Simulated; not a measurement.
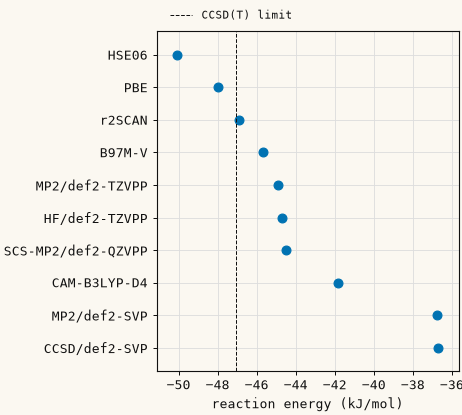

Electronic reaction energy of CH₄GeO₂ ([OH][GeH]1[CH2][O]1) + HCl (Cl) → CH₃ClGeO ([Cl][GeH]1[CH2][O]1) + H₂O (O) (SMILES in brackets) at several levels (functionals in def2-TZVPP unless a basis is named), isolated molecules at PBE0-D4 triple-zeta geometries, minima by their frequencies, no zero-point or thermal terms. The line is frozen-core CCSD(T) at the basis limit (MP2 extrapolated from triple and quadruple zeta, plus CCSD(T) less MP2 in a smaller set). No dispersion term is added to HSE06, PBE and r2SCAN. The distance of MP2/def2-TZVPP, SCS-MP2/def2-QZVPP, MP2/def2-SVP and CCSD/def2-SVP to the limit includes basis error. The limit lies 4.8 kJ/mol from CCSD(T)/def2-TZVPP, so the line itself is uncertain by a part of that.

### What range do the values span, the line included?

From −50.1 kJ/mol (HSE06) to −36.7 kJ/mol (CCSD/def2-SVP).

### Which level comes closest to the line (CCSD(T) limit), and which misses most?

Closest r2SCAN (−46.9 kJ/mol), against −47.0 kJ/mol; farthest CCSD/def2-SVP (−36.7 kJ/mol).

Known limits of this run: no scalar relativity up to krypton; outer-core shells are correlated without core-valence functions, which makes the correlated values less sure.
